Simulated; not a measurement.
# Electron bands of antimonene, 2 layers

Antimonene, 2 layers; a = 4.120 Å in the plane. The bands below were calculated with the PBE functional and spin–orbit coupling (a plane-wave cutoff of 420 eV and 12 × 12 × 1 k-points). Zero is the top of the valence band.

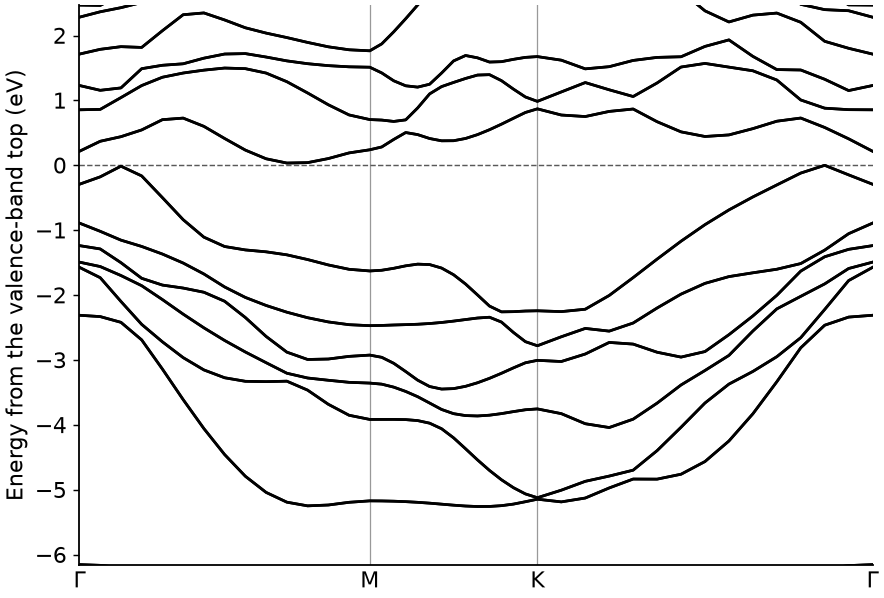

Along this path the valence-band top lies between Γ and K (about 14 % of the way from Γ) and the conduction-band bottom between M and Γ (about 29 % of the way from M). That makes an indirect gap of 0.03 eV. Vertical transitions start at 0.45 eV, between Γ and M (about 14 % of the way from Γ). Another maximum, between Γ and M (about 14 % of the way from Γ), lies only 13 meV lower. The top valence bands (6 of them) reach down to −5.3 eV.

| point | highest filled (eV) | lowest empty (eV) | difference (eV) |
| --- | --- | --- | --- |
| Γ | −0.29 | 0.22 | 0.51 |
| M | −1.63 | 0.24 | 1.87 |
| K | −2.24 | 0.87 | 3.11 |

Measured cost: 4.8 min on 4 threads of Arm Neoverse N1, shared host (SCF and bands, PBE, spin-orbit, Sb, 4 atoms, k-mesh 12×12×1, cutoff 420 eV).
